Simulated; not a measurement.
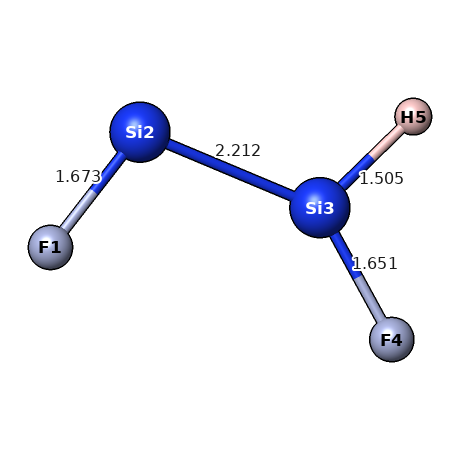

The numbers beside the sticks are distances in Å. Sticks don't show bond order. Charge −1, singlet. Computed geometry: PBE0-D4/def2-TZVPD optimisation. No frequency run is at hand to confirm it as a minimum.

> Assign a bond order to each marked bond.

F1–Si2 single; Si2–Si3 double; Si3–F4 single; Si3–H5 single. This is one Lewis structure.

> Write the SMILES.

F/[Si-]=[SiH]\F

Run time: the PBE0-D4/def2-TZVPD relaxation behind this (5 atoms in its input) took 30 s of wall time on 2 threads of Arm Neoverse V2. The host was shared, and the program was a development build.
